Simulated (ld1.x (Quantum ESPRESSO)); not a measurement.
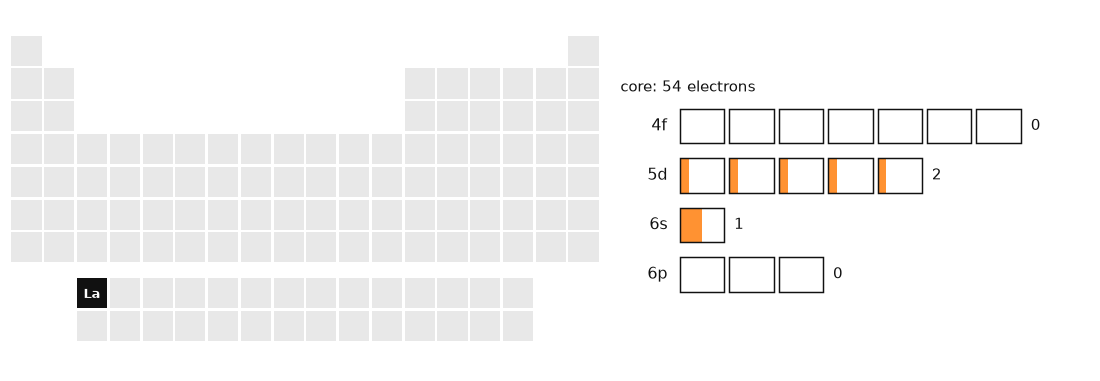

*Left, the place of lanthanum in the periodic table; right, the valence shells of the reference configuration: a box for each of the 2l + 1 orbitals, shaded by the share of the shell that is filled, with the electron count at the right.*

## La: pseudopotential generation (part 1 of 2)

Lanthanum (La, Z = 57), core [Xe], reference valence 4f0 5d2 6s1 6p0, valence charge 3. Computed at this level: TM potential, PW91, scalar-relativistic, made with ld1.x (Quantum ESPRESSO) 7.5.

## The program's output
```
     Program LD1 v.7.5
     --------------------------- All-electron run ----------------------------

     La
     scalar relativistic calculation

     atomic number is 57.00
     dft =PW91   lsd =0 sic =0 latt =0  beta=0.20 tr2=1.0E-14
     Exchange-correlation= PW91
                           (   1   4   2   2   0   0   0)
     mesh =1253 r(mesh) = 100.17801 a.u. xmin = -7.00 dx = 0.01250
     1 Ry =  13.60569312 eV, c = 137.03599908

     n l     nl                  e(Ry)          e(Ha)          e(eV)
     1 0     1S 1( 2.00)     -2848.4513     -1424.2257    -38755.1546
     2 0     2S 1( 2.00)      -453.3459      -226.6729     -6168.0849
     2 1     2P 1( 6.00)      -406.3175      -203.1588     -5528.2316
     3 0     3S 1( 2.00)       -96.8664       -48.4332     -1317.9346
     3 1     3P 1( 6.00)       -81.8506       -40.9253     -1113.6342
     4 0     4S 1( 2.00)       -19.4625        -9.7312      -264.8001
     4 1     4P 1( 6.00)       -14.5793        -7.2896      -198.3613
     3 2     3D 1(10.00)       -60.2721       -30.1360      -820.0435
     5 0     5S 1( 2.00)        -2.7479        -1.3739       -37.3869
     5 1     5P 1( 6.00)        -1.5410        -0.7705       -20.9659
     4 2     4D 1(10.00)        -7.5139        -3.7569      -102.2313
     4 3     4F 1( 0.00)        -0.2065        -0.1032        -2.8089
     5 2     5D 1( 2.00)        -0.1600        -0.0800        -2.1769
     6 0     6S 1( 1.00)        -0.2324        -0.1162        -3.1626
     6 1     6P 1( 0.00)        -0.0793        -0.0397        -1.0793

     final scf error:  5.6E-15 reached in  31 iterations

     Etot =  -16988.714949 Ry,   -8494.357474 Ha, -231143.242146 eV

     Ekin =   17970.680249 Ry,    8985.340125 Ha,  244503.560684 eV
     Encl =  -41118.200399 Ry,  -20559.100199 Ha, -559441.616396 eV
     Eh   =    6567.356352 Ry,    3283.678176 Ha,   89353.435158 eV
     Exc  =    -408.551151 Ry,    -204.275576 Ha,   -5558.621592 eV

     normalization and overlap integrals

     s(1S/1S) =  1.000000  <r> =   0.0251  <r2> =    0.0009  r(max) =   0.0161
     s(2S/2S) =  1.000000  <r> =   0.1074  <r2> =    0.0136  r(max) =   0.0914
     s(2P/2P) =  1.000000  <r> =   0.0942  <r2> =    0.0108  r(max) =   0.0729
     s(3S/3S) =  1.000000  <r> =   0.2852  <r2> =    0.0929  r(max) =   0.2610
     s(3P/3P) =  1.000000  <r> =   0.2832  <r2> =    0.0930  r(max) =   0.2546
     s(4S/4S) =  1.000000  <r> =   0.6541  <r2> =    0.4826  r(max) =   0.6108
     s(4P/4P) =  1.000000  <r> =   0.6931  <r2> =    0.5459  r(max) =   0.6341
     s(3D/3D) =  1.000000  <r> =   0.2600  <r2> =    0.0797  r(max) =   0.2111
     s(5S/5S) =  1.000000  <r> =   1.5614  <r2> =    2.7399  r(max) =   1.4112
     s(5P/5P) =  1.000000  <r> =   1.8172  <r2> =    3.7473  r(max) =   1.5991
     s(4D/4D) =  1.000000  <r> =   0.7675  <r2> =    0.6831  r(max) =   0.6750
     s(4F/4F) =  1.000000  <r> =   1.2038  <r2> =    1.9901  r(max) =   0.7460
     s(5D/5D) =  1.000000  <r> =   3.2221  <r2> =   12.7910  r(max) =   2.2692
     s(6S/6S) =  1.000000  <r> =   4.6108  <r2> =   24.2176  r(max) =   3.9332
     s(6P/6P) =  1.000000  <r> =   6.5660  <r2> =   49.6358  r(max) =   5.2433

     ------------------------ End of All-electron run ------------------------

     --------------------- Generating NC pseudopotential ---------------------

      Generating local potential from pseudized AE potential:
      Matching radius rcloc =   4.0500

      Local pseudo, rcloc= 4.083 Estimated cut-off energy=     3.81 Ry

      Computing core charge for nlcc:

       r > 1.01 : true rho core
       r < 1.01 : rho core = a sin(br)/r    a=  23.71  b=   2.51

      Integrated core pseudo-charge :  19.92

      Wfc   6S  rcut= 3.788  Using Troullier-Martins method

      Wfc   6P  rcut= 2.878  Using Troullier-Martins method

      Wfc   5D  rcut= 3.604  Using Troullier-Martins method

      Wfc   4F  rcut= 1.619  Using Troullier-Martins method

     ------------------- End of pseudopotential generation -------------------

     --------------------------- All-electron run ----------------------------

     La
     scalar relativistic calculation

     atomic number is 57.00
     dft =PW91   lsd =0 sic =0 latt =0  beta=0.20 tr2=1.0E-14
     Exchange-correlation= PW91
                           (   1   4   2   2   0   0   0)
     mesh =1253 r(mesh) = 100.17801 a.u. xmin = -7.00 dx = 0.01250
     1 Ry =  13.60569312 eV, c = 137.03599908

     n l     nl                  e(Ry)          e(Ha)          e(eV)
     1 0     1S 1( 2.00)     -2848.4513     -1424.2257    -38755.1546
     2 0     2S 1( 2.00)      -453.3459      -226.6729     -6168.0849
     2 1     2P 1( 6.00)      -406.3175      -203.1588     -5528.2316
     3 0     3S 1( 2.00)       -96.8664       -48.4332     -1317.9346
     3 1     3P 1( 6.00)       -81.8506       -40.9253     -1113.6342
     4 0     4S 1( 2.00)       -19.4625        -9.7312      -264.8001
     4 1     4P 1( 6.00)       -14.5793        -7.2896      -198.3613
     3 2     3D 1(10.00)       -60.2721       -30.1360      -820.0435
     5 0     5S 1( 2.00)        -2.7479        -1.3739       -37.3869
     5 1     5P 1( 6.00)        -1.5410        -0.7705       -20.9659
     4 2     4D 1(10.00)        -7.5139        -3.7569      -102.2313
     4 3     4F 1( 0.00)        -0.2065        -0.1032        -2.8089
     5 2     5D 1( 2.00)        -0.1600        -0.0800        -2.1769
     6 0     6S 1( 1.00)        -0.2324        -0.1162        -3.1626
     6 1     6P 1( 0.00)        -0.0793        -0.0397        -1.0793

     final scf error:  5.6E-15 reached in  31 iterations

     Etot =  -16988.714949 Ry,   -8494.357474 Ha, -231143.242146 eV

     Ekin =   17970.680249 Ry,    8985.340125 Ha,  244503.560684 eV
     Encl =  -41118.200399 Ry,  -20559.100199 Ha, -559441.616396 eV
     Eh   =    6567.356352 Ry,    3283.678176 Ha,   89353.435158 eV
     Exc  =    -408.551151 Ry,    -204.275576 Ha,   -5558.621592 eV

     normalization and overlap integrals

     s(1S/1S) =  1.000000  <r> =   0.0251  <r2> =    0.0009  r(max) =   0.0161
     s(2S/2S) =  1.000000  <r> =   0.1074  <r2> =    0.0136  r(max) =   0.0914
     s(2P/2P) =  1.000000  <r> =   0.0942  <r2> =    0.0108  r(max) =   0.0729
     s(3S/3S) =  1.000000  <r> =   0.2852  <r2> =    0.0929  r(max) =   0.2610
     s(3P/3P) =  1.000000  <r> =   0.2832  <r2> =    0.0930  r(max) =   0.2546
     s(4S/4S) =  1.000000  <r> =   0.6541  <r2> =    0.4826  r(max) =   0.6108
     s(4P/4P) =  1.000000  <r> =   0.6931  <r2> =    0.5459  r(max) =   0.6341
     s(3D/3D) =  1.000000  <r> =   0.2600  <r2> =    0.0797  r(max) =   0.2111
     s(5S/5S) =  1.000000  <r> =   1.5614  <r2> =    2.7399  r(max) =   1.4112
     s(5P/5P) =  1.000000  <r> =   1.8172  <r2> =    3.7473  r(max) =   1.5991
     s(4D/4D) =  1.000000  <r> =   0.7675  <r2> =    0.6831  r(max) =   0.6750
     s(4F/4F) =  1.000000  <r> =   1.2038  <r2> =    1.9901  r(max) =   0.7460
     s(5D/5D) =  1.000000  <r> =   3.2221  <r2> =   12.7910  r(max) =   2.2692
     s(6S/6S) =  1.000000  <r> =   4.6108  <r2> =   24.2176  r(max) =   3.9332
     s(6P/6P) =  1.000000  <r> =   6.5660  <r2> =   49.6358  r(max) =   5.2433

     ------------------------ End of All-electron run ------------------------

     Computing logarithmic derivative in   4.37418
     Computing logarithmic derivative in   4.37418
     Computing the partial wave expansion
     R is outside the sphere for l=    0 j= 0.00
     R is outside the sphere for l=    1 j= 0.00
     R is outside the sphere for l=    2 j= 0.00
     R is outside the sphere for l=    3 j= 0.00

     ---------------------- Testing the pseudopotential ----------------------

     La
     scalar relativistic calculation

     atomic number is 57.00   valence charge is  3.00
     dft =PW91   lsd =0 sic =0 latt =0  beta=0.20 tr2=1.0E-14
     mesh =1253 r(mesh) = 100.17801 xmin = -7.00 dx = 0.01250

     n l     nl             e AE (Ry)        e PS (Ry)    De AE-PS (Ry)
     4 3     4F   1( 0.00)       -0.20645       -0.20645       -0.00001
     3 2     5D   1( 2.00)       -0.16000       -0.16000        0.00000
     1 0     6S   1( 1.00)       -0.23244       -0.23244        0.00000
     2 1     6P   1( 0.00)       -0.07932       -0.07932       -0.00000

     eps = 1.5E-15  iter =  5

     Etot =  -16988.714949 Ry,   -8494.357474 Ha, -231143.242146 eV
     Etotps =   -34.978027 Ry,     -17.489013 Ha,    -475.900295 eV

     Ekin =       2.733631 Ry,       1.366816 Ha,      37.192949 eV
     Encl =      -2.842088 Ry,      -1.421044 Ha,     -38.668572 eV
     Ehrt =       2.217103 Ry,       1.108552 Ha,      30.165226 eV
     Ecxc =     -33.934005 Ry,     -16.967003 Ha,    -461.695665 eV
     (Ecc =     -32.346653 Ry,     -16.173326 Ha,    -440.098628 eV)
     Epseu=      -3.152668 Ry,      -1.576334 Ha,     -42.894233 eV

     ---------------------- End of pseudopotential test ----------------------
```

## Output of the test run (extracts)
```
     ---------------------- Testing the pseudopotential ----------------------

     La
     scalar relativistic calculation

     atomic number is 57.00   valence charge is  3.00
     dft =PW91   lsd =0 sic =0 latt =0  beta=0.20 tr2=1.0E-14
     mesh =1253 r(mesh) = 100.17801 xmin = -7.00 dx = 0.01250

     n l     nl             e AE (Ry)        e PS (Ry)    De AE-PS (Ry)
     4 3     4F   1( 0.00)       -0.20645       -0.20645       -0.00001
     3 2     5D   1( 2.00)       -0.16000       -0.16000        0.00000
     1 0     6S   1( 1.00)       -0.23244       -0.23244        0.00000
     2 1     6P   1( 0.00)       -0.07932       -0.07932       -0.00000

     eps = 5.3E-15  iter =  4

     Etot =  -16988.714949 Ry,   -8494.357474 Ha, -231143.242146 eV
     Etotps =   -34.978027 Ry,     -17.489013 Ha,    -475.900295 eV

     Ekin =       2.733631 Ry,       1.366816 Ha,      37.192949 eV
     Encl =      -2.842088 Ry,      -1.421044 Ha,     -38.668575 eV
     Ehrt =       2.217103 Ry,       1.108552 Ha,      30.165227 eV
     Ecxc =     -33.934006 Ry,     -16.967003 Ha,    -461.695665 eV
     (Ecc =     -32.346653 Ry,     -16.173326 Ha,    -440.098628 eV)
     Epseu=      -3.152668 Ry,      -1.576334 Ha,     -42.894231 eV

     ---------------------- End of pseudopotential test ----------------------

     ---------------------- Testing the pseudopotential ----------------------

     La
     scalar relativistic calculation

     atomic number is 57.00   valence charge is  3.00
     dft =PW91   lsd =0 sic =0 latt =0  beta=0.20 tr2=1.0E-14
     mesh =1253 r(mesh) = 100.17801 xmin = -7.00 dx = 0.01250

     n l     nl             e AE (Ry)        e PS (Ry)    De AE-PS (Ry)
     4 3     4F   1( 0.00)       -0.32418       -0.36697        0.04279  !
     3 2     5D   1( 1.00)       -0.22967       -0.23869        0.00902  !
     1 0     6S   1( 2.00)       -0.27321       -0.27263       -0.00058
     2 1     6P   1( 0.00)       -0.10157       -0.10181        0.00025

     eps = 3.2E-15  iter = 12

     Etot =  -16988.773526 Ry,   -8494.386763 Ha, -231144.039129 eV
     Etotps =   -35.032357 Ry,     -17.516178 Ha,    -476.639496 eV
     dEtot_ae =      -0.058577 Ry
     dEtot_ps =      -0.054330 Ry,   Delta E=      -0.004247 Ry

     Ekin =       1.740973 Ry,       0.870487 Ha,      23.687148 eV
     Encl =      -3.268412 Ry,      -1.634206 Ha,     -44.469006 eV
     Ehrt =       2.057992 Ry,       1.028996 Ha,      28.000407 eV
     Ecxc =     -33.716284 Ry,     -16.858142 Ha,    -458.733413 eV
     (Ecc =     -32.346653 Ry,     -16.173326 Ha,    -440.098628 eV)
     Epseu=      -1.846626 Ry,      -0.923313 Ha,     -25.124631 eV

     ---------------------- End of pseudopotential test ----------------------

     ---------------------- Testing the pseudopotential ----------------------

     La
     scalar relativistic calculation

     atomic number is 57.00   valence charge is  3.00
     dft =PW91   lsd =0 sic =0 latt =0  beta=0.20 tr2=1.0E-14
     mesh =1253 r(mesh) = 100.17801 xmin = -7.00 dx = 0.01250

     n l     nl             e AE (Ry)        e PS (Ry)    De AE-PS (Ry)
     4 3     4F   1( 0.00)       -0.75314       -0.79547        0.04233  !
     3 2     5D   1( 1.00)       -0.62846       -0.64096        0.01251  !
     1 0     6S   1( 1.00)       -0.61598       -0.61839        0.00241
     2 1     6P   1( 0.00)       -0.39907       -0.40063        0.00156

     eps = 4.7E-15  iter = 11

     Etot =  -16988.331999 Ry,   -8494.165999 Ha, -231138.031845 eV
     Etotps =   -34.590199 Ry,     -17.295100 Ha,    -470.623635 eV
     dEtot_ae =       0.382950 Ry
     dEtot_ps =       0.387827 Ry,   Delta E=      -0.004877 Ry

     Ekin =       1.771802 Ry,       0.885901 Ha,      24.106594 eV
     Encl =      -1.961296 Ry,      -0.980648 Ha,     -26.684789 eV
     Ehrt =       1.057526 Ry,       0.528763 Ha,      14.388371 eV
     Ecxc =     -33.434037 Ry,     -16.717019 Ha,    -454.893251 eV
     (Ecc =     -32.346653 Ry,     -16.173326 Ha,    -440.098628 eV)
     Epseu=      -2.024194 Ry,      -1.012097 Ha,     -27.540561 eV

     ---------------------- End of pseudopotential test ----------------------

     ---------------------- Testing the pseudopotential ----------------------

     La
     scalar relativistic calculation

     atomic number is 57.00   valence charge is  3.00
     dft =PW91   lsd =0 sic =0 latt =0  beta=0.20 tr2=1.0E-14
     mesh =1253 r(mesh) = 100.17801 xmin = -7.00 dx = 0.01250

     n l     nl             e AE (Ry)        e PS (Ry)    De AE-PS (Ry)
     4 3     4F   1( 0.00)       -1.25442       -1.30749        0.05307  !
     3 2     5D   1( 1.00)       -1.08393       -1.10641        0.02248  !
     1 0     6S   1( 0.00)       -1.00155       -1.01232        0.01077  !
     2 1     6P   1( 0.00)       -0.74349       -0.74970        0.00620  !

     eps = 7.1E-15  iter = 14

     Etot =  -16987.529758 Ry,   -8493.764879 Ha, -231127.116801 eV
     Etotps =   -33.781209 Ry,     -16.890605 Ha,    -459.616766 eV
     dEtot_ae =       1.185191 Ry
     dEtot_ps =       1.196817 Ry,   Delta E=      -0.011626 Ry

     Ekin =       1.730155 Ry,       0.865077 Ha,      23.539956 eV
     Encl =      -0.571660 Ry,      -0.285830 Ha,      -7.777828 eV
     Ehrt =       0.345599 Ry,       0.172799 Ha,       4.702108 eV
     Ecxc =     -33.110575 Ry,     -16.555287 Ha,    -450.492317 eV
     (Ecc =     -32.346653 Ry,     -16.173326 Ha,    -440.098628 eV)
     Epseu=      -2.174728 Ry,      -1.087364 Ha,     -29.588684 eV

     ---------------------- End of pseudopotential test ----------------------

     ---------------------- Testing the pseudopotential ----------------------

     La
     scalar relativistic calculation

     atomic number is 57.00   valence charge is  3.00
     dft =PW91   lsd =0 sic =0 latt =0  beta=0.20 tr2=1.0E-14
     mesh =1253 r(mesh) = 100.17801 xmin = -7.00 dx = 0.01250

     n l     nl             e AE (Ry)        e PS (Ry)    De AE-PS (Ry)
     4 3     4F   1( 1.00)       -0.39229       -0.25848       -0.13380  !
     3 2     5D   1( 0.00)       -0.53791       -0.52307       -0.01485  !
     1 0     6S   1( 1.00)       -0.57513       -0.58306        0.00792  !
     2 1     6P   1( 0.00)       -0.37567       -0.37567        0.00000

     eps = 6.2E-15  iter = 12

     Etot =  -16988.314977 Ry,   -8494.157489 Ha, -231137.800257 eV
     Etotps =   -34.518473 Ry,     -17.259237 Ha,    -469.647753 eV
     dEtot_ae =       0.399971 Ry
     dEtot_ps =       0.459553 Ry,   Delta E=      -0.059582 Ry

     Ekin =      14.947978 Ry,       7.473989 Ha,     203.377601 eV
     Encl =       1.765416 Ry,       0.882708 Ha,      24.019704 eV
     Ehrt =       1.381012 Ry,       0.690506 Ha,      18.789619 eV
     Ecxc =     -34.520979 Ry,     -17.260490 Ha,    -469.681850 eV
     (Ecc =     -32.346653 Ry,     -16.173326 Ha,    -440.098628 eV)
     Epseu=     -18.091899 Ry,      -9.045950 Ha,    -246.152827 eV

     ---------------------- End of pseudopotential test ----------------------

     ---------------------- Testing the pseudopotential ----------------------

     La
     scalar relativistic calculation

     atomic number is 57.00   valence charge is  3.00
     dft =PW91   lsd =0 sic =0 latt =0  beta=0.20 tr2=1.0E-14
     mesh =1253 r(mesh) = 100.17801 xmin = -7.00 dx = 0.01250

     n l     nl             e AE (Ry)        e PS (Ry)    De AE-PS (Ry)
     4 3     4F   1( 0.00)       -0.60178       -0.59468       -0.00710  !
     3 2     5D   1( 2.00)       -0.52919       -0.53025        0.00106
     1 0     6S   1( 0.00)       -0.55056       -0.55304        0.00248
     2 1     6P   1( 0.00)       -0.35258       -0.35336        0.00078

     eps = 1.9E-15  iter = 12

     Etot =  -16988.327807 Ry,   -8494.163903 Ha, -231137.974811 eV
     Etotps =   -34.589834 Ry,     -17.294917 Ha,    -470.618671 eV
     dEtot_ae =       0.387142 Ry
     dEtot_ps =       0.388192 Ry,   Delta E=      -0.001050 Ry

     Ekin =       2.945886 Ry,       1.472943 Ha,      40.080822 eV
     Encl =      -1.454527 Ry,      -0.727264 Ha,     -19.789849 eV
     Ehrt =       1.246904 Ry,       0.623452 Ha,      16.964991 eV
     Ecxc =     -33.727750 Ry,     -16.863875 Ha,    -458.889423 eV
     (Ecc =     -32.346653 Ry,     -16.173326 Ha,    -440.098628 eV)
     Epseu=      -3.600347 Ry,      -1.800173 Ha,     -48.985211 eV

     ---------------------- End of pseudopotential test ----------------------

     ---------------------- Testing the pseudopotential ----------------------

     La
     scalar relativistic calculation

     atomic number is 57.00   valence charge is  3.00
     dft =PW91   lsd =0 sic =0 latt =0  beta=0.20 tr2=1.0E-14
     mesh =1253 r(mesh) = 100.17801 xmin = -7.00 dx = 0.01250

     n l     nl             e AE (Ry)        e PS (Ry)    De AE-PS (Ry)
     4 3     4F   1( 0.00)       -0.54641       -0.62700        0.08059  !
     3 2     5D   1( 0.00)       -0.37512       -0.39970        0.02457  !
     1 0     6S   1( 2.00)       -0.36112       -0.36276        0.00164
     2 1     6P   1( 1.00)       -0.16098       -0.16171        0.00073

     eps = 5.9E-15  iter = 15

     Etot =  -16988.602915 Ry,   -8494.301457 Ha, -231141.717847 eV
     Etotps =   -34.845963 Ry,     -17.422982 Ha,    -474.103482 eV
     dEtot_ae =       0.112034 Ry
     dEtot_ps =       0.132063 Ry,   Delta E=      -0.020029 Ry

     Ekin =       0.822376 Ry,       0.411188 Ha,      11.188995 eV
     Encl =      -3.548433 Ry,      -1.774217 Ha,     -48.278892 eV
     Ehrt =       1.789290 Ry,       0.894645 Ha,      24.344534 eV
     Ecxc =     -33.419671 Ry,     -16.709836 Ha,    -454.697793 eV
     (Ecc =     -32.346653 Ry,     -16.173326 Ha,    -440.098628 eV)
     Epseu=      -0.489525 Ry,      -0.244762 Ha,      -6.660326 eV

     ---------------------- End of pseudopotential test ----------------------

     ---------------------- Testing the pseudopotential ----------------------

     La
     scalar relativistic calculation

     atomic number is 57.00   valence charge is  3.00
     dft =PW91   lsd =0 sic =0 latt =0  beta=0.20 tr2=1.0E-14
     mesh =1253 r(mesh) = 100.17801 xmin = -7.00 dx = 0.01250

     n l     nl             e AE (Ry)        e PS (Ry)    De AE-PS (Ry)
     4 3     4F   1( 1.00)       -0.01166       -0.00000       -0.01166  !
     3 2     5D   1( 0.00)       -0.17645       -0.19894        0.02249  !
     1 0     6S   1( 2.00)       -0.26174       -0.28627        0.02453  !
     2 1     6P   1( 0.00)       -0.10465       -0.10465        0.00000

     eps = 8.0E-02  iter =201

     Etot =  -16991.557400 Ry,   -8495.778700 Ha, -231181.915660 eV
     Etotps =   -34.617051 Ry,     -17.308525 Ha,    -470.988968 eV
     dEtot_ae =      -2.842451 Ry
     dEtot_ps =       0.360976 Ry,   Delta E=      -3.203427 Ry

     Ekin =      10.149734 Ry,       5.074867 Ha,     138.094167 eV
     Encl =      -0.709374 Ry,      -0.354687 Ha,      -9.651525 eV
     Ehrt =       1.817725 Ry,       0.908863 Ha,      24.731412 eV
     Ecxc =     -34.190924 Ry,     -17.095462 Ha,    -465.191217 eV
     (Ecc =     -32.346653 Ry,     -16.173326 Ha,    -440.098628 eV)
     Epseu=     -11.684212 Ry,      -5.842106 Ha,    -158.971804 eV

     ---------------------- End of pseudopotential test ----------------------
```

(Continued in part 2.) Outcome of the run: generated, with a ghost state.

Time and hardware: the run behind this took 3.2 s on one thread (processor not recorded).
